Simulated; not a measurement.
# States layer by layer in Se/Cu(110)

The density of states of Se/Cu(110), projected onto the atoms of each layer (PBE, 6 × 6 k-points in the plane). Symbols along the top name the layers, the dashed line is the Fermi level. The brightest or darkest 1 % of values share one colour.

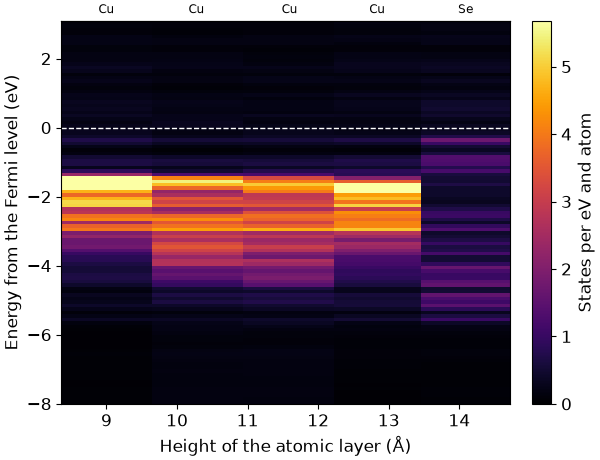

Within 1 eV of the Fermi level the Se layer at 14.1 Å (one atom a cell, where full layers have four) has the most states, 0.59 per eV and atom, and the Cu layers at 10.3 and 11.6 Å the fewest, 0.27. There is one Se atom to 36.9 Å² of surface. Se sits on the upper face alone, in hollows; whether it would rather sit elsewhere isn't told here. The lower face is bare. Only some of the empty bands were computed, so the map stops below the last of them and may lack states near its top.

The run (relaxation of atoms and DOS, PBE, Cu16Se, 17 atoms, k-mesh 6×6×1, cutoff 420 eV) took 22 min on 4 threads of AMD EPYC 7571, shared host.
